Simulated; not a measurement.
**Run report: CH$_{4}$Al$_{2}$F$_{2}$O, molecular dynamics (part 4 of 4)**

The same run, continued: CH$_{4}$Al$_{2}$F$_{2}$O; RKS PBE0/STO-3G. It belongs to a series of runs on one base structure; here: dynamics from the start.

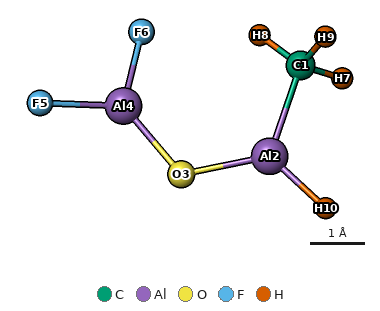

The geometry at step 447 of the log (ball-and-stick view, seen at a tilt; atoms are numbered from 1 in the order of the input).

**Trajectory as extended XYZ, continued**
```
10
Properties=species:S:1:pos:R:3:forces:R:3 step=279 time_fs=139.5 energy=-21488.61069 temperature=235.9
C    -0.6172   -1.2221   -1.1069   -1.7057   1.5838   0.6667
Al   -0.5387   -0.7938    0.7421    0.2576   0.4005   0.8824
O     0.0400    0.6747    1.3599    0.2832   0.5715  -1.2076
Al    0.5651    1.9211    0.2951   -0.4193  -0.3561   1.9458
F     0.9703    3.3982    0.8884   -0.0917  -0.5448  -0.2651
F     0.5548    1.6372   -1.2848    0.0674  -0.0176  -1.0283
H    -1.4901   -1.7853   -1.4063   -0.5366  -0.2624   0.1145
H    -0.6571   -0.2808   -1.6564    0.1363   0.1309  -0.2956
H     0.1978   -1.7551   -1.4732    2.1362  -1.2051  -0.7128
H    -0.9678   -1.6692    1.8709   -0.1274  -0.3006  -0.1000
10
Properties=species:S:1:pos:R:3:forces:R:3 step=293 time_fs=146.5 energy=-21488.48752 temperature=225.4
C    -0.5986   -1.2706   -1.1354    0.9713  -1.0021  -0.3096
Al   -0.5557   -0.7758    0.7462    0.1195  -0.8930   0.3188
O     0.0425    0.6662    1.3830    0.4569   1.2166  -1.5359
Al    0.5625    1.9166    0.2860   -0.4265  -0.7343   1.1263
F     1.0029    3.3833    0.8782   -0.1231  -0.5361  -0.2336
F     0.5596    1.6732   -1.3308   -0.0018   0.0510   0.1537
H    -1.4806   -1.8852   -1.4418    0.4275   0.7856   0.4025
H    -0.6291   -0.2922   -1.6555    0.1814  -0.6932  -0.5010
H     0.3000   -1.9047   -1.5228   -1.5660   1.7204   0.9402
H    -0.9851   -1.6989    1.8642   -0.0392   0.0852  -0.3613
10
Properties=species:S:1:pos:R:3:forces:R:3 step=307 time_fs=153.5 energy=-21488.58748 temperature=347.1
C    -0.5800   -1.3078   -1.1224   -0.3420   1.5386   0.3934
Al   -0.5859   -0.7956    0.7681    0.7995   0.7387  -0.2910
O     0.0422    0.6946    1.3685   -0.4470  -0.8469  -0.9442
Al    0.5405    1.8971    0.2846    0.1040   0.3445  -0.9338
F     1.0291    3.3601    0.8783   -0.2539  -0.8290  -0.3363
F     0.5338    1.6875   -1.3801   -0.0068   0.1669   1.5207
H    -1.4908   -1.9024   -1.3723    0.9887   0.3381  -0.1197
H    -0.5070   -0.4084   -1.7838   -0.6255  -0.5339   0.5135
H     0.3415   -1.8252   -1.3828   -0.0612  -0.8581   0.1309
H    -0.9909   -1.7575    1.8325   -0.1557  -0.0590   0.0665
10
Properties=species:S:1:pos:R:3:forces:R:3 step=321 time_fs=160.5 energy=-21488.61222 temperature=258.4
C    -0.5966   -1.2996   -1.0980    0.2241  -0.2511   0.6869
Al   -0.6111   -0.8118    0.7802    0.7071   1.3288   0.3084
O     0.0219    0.7106    1.3469   -0.9474  -2.1109  -0.3473
Al    0.5177    1.8753    0.2707    0.4660   1.1449  -1.7102
F     1.0448    3.3264    0.8671   -0.2991  -0.8659  -0.3665
F     0.5007    1.6814   -1.4013    0.0076   0.1806   1.6832
H    -1.4362   -1.9412   -1.3612   -0.3191  -0.0396   0.0079
H    -0.5363   -0.5149   -1.8534   -0.0091   0.3575   0.1740
H     0.2851   -1.9315   -1.2494    0.1410  -0.0173  -0.0705
H    -1.0125   -1.7851    1.8699    0.0288   0.2730  -0.3660
10
Properties=species:S:1:pos:R:3:forces:R:3 step=335 time_fs=167.5 energy=-21488.70332 temperature=299.3
C    -0.6219   -1.2962   -1.0761    1.6509   0.7162   0.6133
Al   -0.6251   -0.8182    0.7761    0.4824   0.9067  -0.1719
O    -0.0142    0.6763    1.3246   -0.2642  -0.5035  -0.6162
Al    0.5008    1.8647    0.2362    0.2660   0.7053   0.5935
F     1.0754    3.2989    0.8423   -0.4000  -1.0119  -0.4376
F     0.4551    1.6820   -1.3869   -0.0220  -0.0107   0.1214
H    -1.4471   -1.8915   -1.3643   -1.4998  -0.6215  -0.4536
H    -0.5253   -0.4296   -1.7483    0.0198  -0.3385   0.0452
H     0.2466   -1.9598   -1.2280   -0.0420   0.4026  -0.1634
H    -1.0282   -1.8138    1.7844   -0.1911  -0.2449   0.4695
10
Properties=species:S:1:pos:R:3:forces:R:3 step=349 time_fs=174.5 energy=-21488.61879 temperature=357.7
C    -0.6260   -1.2696   -1.0473   -0.9631   0.4118  -0.0489
Al   -0.6026   -0.8138    0.7744   -1.0383  -2.1515   0.4549
O    -0.0581    0.6308    1.2897    0.8711   2.1763   0.0928
Al    0.4941    1.8491    0.2353   -0.1716  -0.2944   1.1801
F     1.1077    3.2486    0.8053   -0.0959  -0.2343   0.0207
F     0.4166    1.6908   -1.3662   -0.0544  -0.0948  -0.6842
H    -1.5407   -1.7863   -1.3670    0.4698  -0.4513   0.2520
H    -0.5703   -0.4166   -1.7062    0.5069   0.5642  -0.3710
H     0.2553   -1.8783   -1.1774    0.2447  -0.6401  -0.7198
H    -1.0269   -1.9132    1.7480    0.2308   0.7141  -0.1766
10
Properties=species:S:1:pos:R:3:forces:R:3 step=363 time_fs=181.5 energy=-21488.60200 temperature=309.2
C    -0.6102   -1.2287   -1.0259   -1.0631  -0.7212  -1.0741
Al   -0.5947   -0.8307    0.7976   -0.6186  -2.4106   0.0648
O    -0.0959    0.6270    1.2535    0.6709   2.0888   1.1489
Al    0.4727    1.8224    0.2530   -0.0884  -0.0601   0.0246
F     1.1312    3.2000    0.7516    0.2861   0.5601   0.5420
F     0.3787    1.7262   -1.3496   -0.1514  -0.2466  -0.8402
H    -1.5387   -1.8105   -1.3040    1.0590   0.9261   0.1066
H    -0.5400   -0.3036   -1.6253   -0.0750  -0.4744  -0.1239
H     0.2280   -1.8824   -1.2947    0.0285   0.1526  -0.1029
H    -0.9386   -1.9088    1.7731   -0.0480   0.1853   0.2541
10
Properties=species:S:1:pos:R:3:forces:R:3 step=377 time_fs=188.5 energy=-21488.56215 temperature=283.5
C    -0.5711   -1.2024   -1.0417    0.5980  -1.5060  -0.5725
Al   -0.5857   -0.8751    0.8195    0.3076  -0.1522   0.3007
O    -0.1057    0.6548    1.2554   -0.7594  -1.4807   1.8856
Al    0.4562    1.8067    0.2877    0.5200   1.1805  -1.5760
F     1.1473    3.1826    0.7172    0.4676   0.8868   0.8322
F     0.3632    1.7560   -1.3186   -0.2179  -0.3464  -0.8546
H    -1.4787   -1.7546   -1.2760   -0.5009   0.1805  -0.3776
H    -0.5038   -0.3192   -1.6716   -0.1998   0.4202  -0.0608
H     0.2206   -1.8888   -1.4229   -0.2425   0.5374   0.6427
H    -0.9537   -1.8926    1.8721    0.0272   0.2798  -0.2197
10
Properties=species:S:1:pos:R:3:forces:R:3 step=391 time_fs=195.5 energy=-21488.55644 temperature=293.8
C    -0.5123   -1.2080   -1.0873   -0.5802  -0.6206   1.1208
Al   -0.5679   -0.9032    0.8063    0.5718   0.9541  -0.2781
O    -0.1520    0.6591    1.2790   -0.6611  -1.5680   1.1665
Al    0.4589    1.8067    0.3070    0.0833   0.4093  -1.6894
F     1.1438    3.1848    0.7057    0.6789   1.2462   1.0434
F     0.3607    1.7926   -1.3090   -0.2435  -0.4612  -0.5634
H    -1.4510   -1.6634   -1.3720   -0.4156  -0.5135  -0.2663
H    -0.5043   -0.2663   -1.6033    0.5931   0.8115  -0.5592
H     0.2849   -1.8650   -1.4344    0.1517   0.1433  -0.1150
H    -0.9031   -1.8223    1.9142   -0.1783  -0.4013   0.1405
10
Properties=species:S:1:pos:R:3:forces:R:3 step=405 time_fs=202.5 energy=-21488.62910 temperature=323.7
C    -0.4596   -1.2358   -1.1197   -0.1952   0.8136   0.0944
Al   -0.5363   -0.9051    0.7756   -0.5980  -0.8918   0.0425
O    -0.2231    0.6300    1.3162    0.6994   1.2098  -0.2361
Al    0.4519    1.8026    0.2856   -0.6088  -0.7075   0.4123
F     1.1498    3.1843    0.7012    0.4534   0.7221   0.8875
F     0.3467    1.8239   -1.3210   -0.2784  -0.5516  -0.9322
H    -1.3698   -1.6822   -1.5440    0.2296  -0.1347   0.2189
H    -0.3527   -0.2481   -1.6162    0.1541  -0.4269   0.0755
H     0.3982   -1.8441   -1.4163   -0.0331  -0.1079  -0.0977
H    -0.9867   -1.8408    1.8800    0.1771   0.0749  -0.4649
10
Properties=species:S:1:pos:R:3:forces:R:3 step=419 time_fs=209.5 energy=-21488.52466 temperature=320.3
C    -0.3936   -1.2357   -1.1147    0.5612  -0.9258  -2.0786
Al   -0.5059   -0.9189    0.7526   -0.2225   0.5420  -0.1717
O    -0.2668    0.6379    1.3254    0.6455   0.6742  -0.5508
Al    0.4211    1.7898    0.2683   -0.1698   0.0550   1.0444
F     1.1605    3.1659    0.7182    0.0410  -0.0535   0.5885
F     0.3373    1.8373   -1.3335   -0.2743  -0.4923  -1.1475
H    -1.2791   -1.7752   -1.5407    0.4632   0.8151   0.4928
H    -0.1940   -0.3455   -1.7457   -0.7874   0.1644   0.5718
H     0.4413   -1.8657   -1.4865   -0.1617  -0.1702   0.9392
H    -1.0120   -1.8481    1.7710   -0.0952  -0.6090   0.3118
10
Properties=species:S:1:pos:R:3:forces:R:3 step=433 time_fs=216.5 energy=-21488.62689 temperature=378.0
C    -0.2910   -1.2344   -1.1159    0.2814   0.3014   0.1278
Al   -0.4713   -0.9420    0.7423   -0.3633   1.0554   0.9002
O    -0.2770    0.6573    1.3251    0.0898  -0.9735  -0.2698
Al    0.3746    1.7958    0.2702    0.3828   0.9588  -0.4174
F     1.1463    3.1683    0.7355   -0.2613  -0.5273   0.3252
F     0.2775    1.8401   -1.3644   -0.2124  -0.4814   0.1305
H    -1.1708   -1.7848   -1.4111   -0.6663  -0.0312  -0.5754
H    -0.1837   -0.3062   -1.7194   -0.0035  -0.6866   0.2784
H     0.5253   -1.9245   -1.3104    0.4819   0.1015  -0.3117
H    -0.9837   -2.0019    1.6929    0.2709   0.2829  -0.1878
10
Properties=species:S:1:pos:R:3:forces:R:3 step=447 time_fs=223.5 energy=-21488.54142 temperature=235.1
C    -0.2200   -1.2365   -1.1071   -1.7990   1.2207   0.3411
Al   -0.4466   -0.9415    0.7359    0.1802   1.0870  -0.1888
O    -0.2916    0.6363    1.3154    0.2290  -0.0112  -0.0690
Al    0.3340    1.8243    0.2806    0.1121   0.2699  -0.9454
F     1.1207    3.1819    0.7465   -0.2284  -0.3825   0.3311
F     0.2210    1.8227   -1.3723   -0.1451  -0.3130   0.8433
H    -1.1160   -1.7911   -1.3672   -0.2457  -0.3107  -0.4487
H    -0.2432   -0.3115   -1.7054    0.5613  -0.3573   0.0329
H     0.5964   -1.8678   -1.3140    1.5350  -0.7518  -0.7589
H    -0.8900   -2.0876    1.5228   -0.1993  -0.4512   0.8623
10
Properties=species:S:1:pos:R:3:forces:R:3 step=460 time_fs=230.0 energy=-21488.56462 temperature=309.7
C    -0.2157   -1.2519   -1.1024    0.5883  -0.7291  -1.6534
Al   -0.4217   -0.9428    0.7235   -0.5416  -0.8029   0.7724
O    -0.2800    0.6251    1.2937    0.3657   0.5436  -0.0581
Al    0.3178    1.8566    0.2794   -0.2606  -0.7346  -0.4389
F     1.1088    3.1792    0.7718    0.0703   0.1986   0.4503
F     0.1888    1.8088   -1.3547   -0.1357  -0.1462   0.3398
H    -1.0640   -1.8736   -1.4425    0.4853   0.0068   0.0359
H    -0.2855   -0.3378   -1.6784   -0.1015   0.7179  -0.2392
H     0.7260   -1.7193   -1.4851   -0.8372   0.0467   0.6629
H    -0.9496   -2.1555    1.4969    0.3668   0.8991   0.1283
10
Properties=species:S:1:pos:R:3:forces:R:3 step=474 time_fs=237.0 energy=-21488.53123 temperature=337.9
C    -0.2219   -1.2882   -1.1275    2.6494  -0.8378  -0.9340
Al   -0.3928   -0.9599    0.7263   -0.6613   0.3936   0.0275
O    -0.2574    0.6244    1.2869    0.4825   0.3488  -0.4120
Al    0.2948    1.8881    0.2796   -0.6994  -1.9179  -0.1003
F     1.0877    3.1710    0.7884    0.5724   1.1170   0.7075
F     0.1663    1.7877   -1.3375   -0.1730  -0.0879  -0.2040
H    -0.8986   -2.0290   -1.5671   -0.2040   0.2827   0.1608
H    -0.3343   -0.3275   -1.6072   -0.5583   0.6239  -0.6800
H     0.8197   -1.5995   -1.4956   -1.5390   0.2557   0.9507
H    -1.0412   -1.9746    1.5894    0.1306  -0.1783   0.4838
10
Properties=species:S:1:pos:R:3:forces:R:3 step=488 time_fs=244.0 energy=-21488.45016 temperature=412.9
C    -0.1844   -1.2981   -1.1510   -0.9045   1.0570   0.3172
Al   -0.3939   -0.9673    0.7244   -1.4745   0.2418   1.0179
O    -0.2336    0.6182    1.2590    0.4913   0.5394  -0.4246
Al    0.2540    1.9158    0.2800   -0.3712  -1.8302   0.2423
F     1.0719    3.1697    0.8362    0.4274   0.9887   0.5106
F     0.1343    1.7486   -1.3248   -0.1928   0.1009  -0.5450
H    -0.8349   -2.0442   -1.6033   -0.1388  -0.2966   0.2016
H    -0.4789   -0.3110   -1.6129    0.9794  -0.9828   0.0917
H     0.8368   -1.5754   -1.3805    0.4348   0.2556  -0.5320
H    -1.1412   -1.7303    1.8412    0.7488  -0.0739  -0.8796
10
Properties=species:S:1:pos:R:3:forces:R:3 step=502 time_fs=251.0 energy=-21488.35588 temperature=327.9
C    -0.1734   -1.2567   -1.1741   -0.8846   1.7915   0.3459
Al   -0.4126   -0.9567    0.7246   -0.6048   1.8917  -0.2737
O    -0.2051    0.6434    1.2336   -0.1532  -1.4285   0.6293
Al    0.2156    1.9168    0.3040    0.7754   0.5272  -1.1828
F     1.0557    3.1713    0.9075   -0.1706   0.1571   0.0208
F     0.0998    1.7249   -1.3180   -0.0946   0.3413   0.0874
H    -0.7710   -2.0476   -1.6010   -0.0123  -0.6380  -0.2120
H    -0.3885   -0.3252   -1.7721   -0.1419  -0.7046   1.0001
H     0.8636   -1.3936   -1.3737    1.2601  -0.8894  -0.3683
H    -1.0820   -1.5956    1.8815    0.0264  -1.0481  -0.0466
10
Properties=species:S:1:pos:R:3:forces:R:3 step=516 time_fs=258.0 energy=-21488.59906 temperature=392.5
C    -0.1531   -1.2367   -1.1778    1.0882  -1.2131   0.7918
Al   -0.4412   -0.9255    0.7273   -0.1639  -0.4386  -0.4406
O    -0.1885    0.6386    1.2308   -0.3495  -0.7959   1.0436
Al    0.2105    1.9216    0.3047    1.1101   1.2410  -0.2322
F     1.0324    3.1939    0.9533   -0.5448  -0.4852  -0.3426
F     0.0485    1.7436   -1.2990   -0.1288   0.3006  -0.4162
H    -0.6302   -2.1260   -1.6130   -0.5242   0.4215   0.1803
H    -0.4434   -0.3357   -1.6994   -0.2813   0.3965  -0.5667
H     0.9128   -1.4148   -1.4458   -0.4305   0.4454   0.4867
H    -0.9372   -1.8680    1.8102    0.2247   0.1277  -0.5040
10
Properties=species:S:1:pos:R:3:forces:R:3 step=530 time_fs=265.0 energy=-21488.58079 temperature=368.6
C    -0.1136   -1.2466   -1.1558    0.5004  -1.1803   1.2533
Al   -0.4613   -0.9035    0.7300    0.2787  -1.9043  -1.3879
O    -0.1850    0.6252    1.2427    0.0679   1.3035   0.6372
Al    0.2288    1.9476    0.2942    0.0549  -0.8253   0.3866
F     1.0115    3.2042    0.9508   -0.0075   0.2412   0.0476
F    -0.0138    1.8061   -1.2990   -0.1053   0.2757  -0.4452
H    -0.6479   -2.0959   -1.6150    0.4292   0.1062   0.4028
H    -0.4264   -0.3941   -1.6843   -0.5434   1.7711  -1.2161
H     0.9718   -1.3316   -1.3677   -0.5891  -0.2825   0.1234
H    -0.7808   -2.0880    1.6057   -0.0859   0.4947   0.1983
10
Properties=species:S:1:pos:R:3:forces:R:3 step=544 time_fs=272.0 energy=-21488.61605 temperature=321.0
C    -0.0906   -1.2237   -1.1046   -0.9990   1.5238  -1.8099
Al   -0.4850   -0.9049    0.7118    0.6220  -0.4604  -0.1915
O    -0.1719    0.6274    1.2651   -0.0197   0.7971   0.2562
Al    0.2579    1.9433    0.2965   -0.5226  -1.0030  -0.9953
F     1.0075    3.2160    0.9610    0.0664   0.2250   0.0524
F    -0.0814    1.8763   -1.3317    0.2466   0.2397   1.1337
H    -0.6358   -2.0641   -1.5393   -0.0414  -0.1419   0.0426
H    -0.3310   -0.3252   -1.7666    0.3040  -1.1634   1.0015
H     0.9579   -1.4145   -1.2877    0.6387  -0.2235   0.0877
H    -0.7035   -2.1082    1.5642   -0.2950   0.2065   0.4227
10
Properties=species:S:1:pos:R:3:forces:R:3 step=558 time_fs=279.0 energy=-21488.53292 temperature=430.7
C    -0.0373   -1.1885   -1.1063    0.0923  -0.7172  -1.1063
Al   -0.4966   -0.9143    0.6881    0.8179   0.5142   1.6843
O    -0.1396    0.6261    1.3150   -0.1926   0.0216  -0.6291
Al    0.2799    1.9265    0.2976   -0.4296  -0.0074  -1.1729
F     1.0053    3.2389    0.9974   -0.4195  -0.7336  -0.5225
F    -0.1351    1.9288   -1.3578    0.5850   0.0267   2.1967
H    -0.6199   -2.0514   -1.4847    0.0897   0.6828  -0.2925
H    -0.2156   -0.2761   -1.7251    0.1809  -0.8182   0.2229
H     1.0198   -1.5138   -1.2306   -0.5507   0.5159   0.1357
H    -0.7551   -2.0267    1.7023   -0.1735   0.5152  -0.5163
10
Properties=species:S:1:pos:R:3:forces:R:3 step=572 time_fs=286.0 energy=-21488.49099 temperature=312.1
C    -0.0183   -1.2068   -1.1598   -0.6918  -0.4342   1.1794
Al   -0.4960   -0.9234    0.6799    0.8186   1.3913   0.6199
O    -0.1252    0.6093    1.3444    0.0950   0.5353  -1.5594
Al    0.2849    1.9216    0.2749    0.1602   0.5622   1.2495
F     0.9904    3.2856    1.0003   -0.8959  -1.7919  -1.0774
F    -0.1564    1.9934   -1.3256    0.3048  -0.0747   0.9836
H    -0.6879   -1.9583   -1.5562    0.2255  -0.8009  -0.3622
H    -0.1991   -0.3518   -1.7771    0.1443   1.1344  -0.4212
H     1.0273   -1.4995   -1.2529   -0.0165  -0.2786  -0.2612
H    -0.9273   -1.8783    1.7507   -0.1442  -0.2428  -0.3510
10
Properties=species:S:1:pos:R:3:forces:R:3 step=586 time_fs=293.0 energy=-21488.59435 temperature=427.9
C    -0.0254   -1.2223   -1.1735   -0.2507  -0.0055  -1.0782
Al   -0.4973   -0.9085    0.6766    0.5531   0.9901  -0.2512
O    -0.1280    0.6299    1.3173    0.2283   0.4573  -1.4704
Al    0.2949    1.9555    0.2688   -0.0371  -0.7241   2.2671
F     0.9758    3.2838    0.9721   -0.2828  -0.6823  -0.4468
F    -0.1880    2.0422   -1.2669   -0.1502  -0.0139  -0.7052
H    -0.5920   -1.9691   -1.7642   -0.4114   0.3476   0.7281
H    -0.1575   -0.2648   -1.7341    0.2598  -0.5491   0.3313
H     0.9974   -1.5676   -1.3857    0.1950   0.4785   0.5613
H    -1.1286   -1.8495    1.6336   -0.1039  -0.2987   0.0639
10
Properties=species:S:1:pos:R:3:forces:R:3 step=600 time_fs=300.0 energy=-21488.50979 temperature=292.1
C    -0.0298   -1.2350   -1.1904    1.0110   0.9445   0.5760
Al   -0.5129   -0.8778    0.6466    0.0095  -0.0042   0.2762
O    -0.1235    0.6608    1.2832   -0.0785  -0.5304  -0.7537
Al    0.2847    1.9828    0.2922   -1.1359  -2.8809   0.6196
F     0.9468    3.2488    0.9291    1.2165   2.1518   1.0938
F    -0.2202    2.0672   -1.2214   -0.3285  -0.0163  -1.2511
H    -0.6824   -1.9388   -1.7169   -0.0420   0.3873  -0.1241
H    -0.0500   -0.2142   -1.6162   -0.5554  -0.4982  -0.6631
H     1.0194   -1.5397   -1.3797   -0.5383  -0.2426   0.4416
H    -1.2771   -1.9192    1.4733    0.4418   0.6890  -0.2152
```

This output came from the following input.

**Input**
```yaml
crystal:
  periodic: [false, false, false]
  atoms:
    - { symbol: C, position_ang: [-0.189103, -1.229399, -0.844689] }
    - { symbol: Al, position_ang: [-0.342432, -0.816964, 1.013034] }
    - { symbol: O, position_ang: [-0.002698, 0.757434, 1.483557] }
    - { symbol: Al, position_ang: [0.453671, 1.918646, 0.363091] }
    - { symbol: F, position_ang: [0.806794, 3.426036, 0.859506] }
    - { symbol: F, position_ang: [0.561107, 1.598002, -1.236021] }
    - { symbol: H, position_ang: [-1.129564, -1.589899, -1.272951] }
    - { symbol: H, position_ang: [0.106797, -0.326458, -1.399735] }
    - { symbol: H, position_ang: [0.560482, -2.002123, -1.042095] }
    - { symbol: H, position_ang: [-0.742054, -1.786475, 2.079203] }
basis:
  gaussian: { orbitals: STO-3G }
hamiltonian:
  xc: pbe0
md:
  timestep: 0.5
  n_steps: 600
  ensemble: nvt_langevin
  temperature: 300.0
  initial_velocities: maxwell_boltzmann
  seed: 846077
  friction: 0.05
scf:
  lower_state_search: "off"
```

Launch command:
```bash
dft run input.yaml --threads 1 --pin off --max-ram 2048MiB --backend cpu --events-out ev --progress --plain --runs-dir out
```

**Key numbers**

| quantity | value |
| --- | --- |
| outcome | finished |
| mean temperature over the second half | 326 K |
| trajectory | 600 steps, 300 fs |
| ensemble | nvt_langevin |
| temperature in the input | 300.0 K |
| time step | 0.5 fs |
| potential energy (last step) | −21488.5098 eV |
| mean-field energy (last step) | −21488.5098 eV |
| largest force (length of the vector) (last step) | 3.158 eV/Å |
| hardware | 1 thread of Arm Neoverse V1, 24 GiB of memory available, shared host |
| wall time | 19 min |
| peak memory | 0.095 GiB |

**Remarks**

So short a trajectory is not equilibrated. The logged temperature at the start can lie below the typed one, since it is counted over all degrees of freedom.
